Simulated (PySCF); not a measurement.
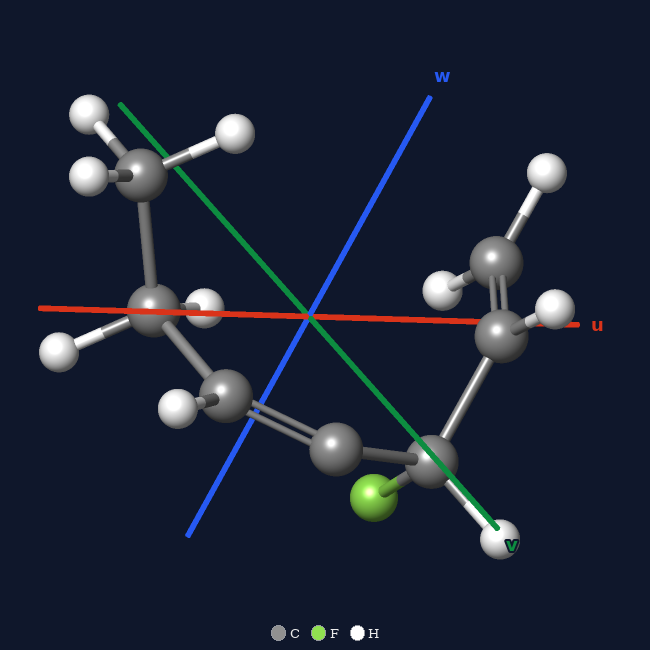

The lines u, v and w are the principal axes of the g tensor. State: neutral, doublet. Computed geometry: GFN2-xTB optimisation. No frequency run is at hand to confirm it as a minimum. Level of theory: UKS B3LYP, pcH-1 on C F H, non-relativistic, mean-field spin-orbit, GIAO (PySCF 2.14.0).

**Along which axis does g lie farthest from the free-electron value?**

Along u: the shift is −600 ppm.

Give the principal values and shifts.

```json
{"axis": "u", "g": "2.00172", "shift (ppm)": "−600"}
{"axis": "v", "g": "2.00225", "shift (ppm)": "−66"}
{"axis": "w", "g": "2.00260", "shift (ppm)": "278"}
```

Timing: the PySCF run behind this (18 atoms in its input) took 2.3 min (wall time) on one thread (processor not recorded).
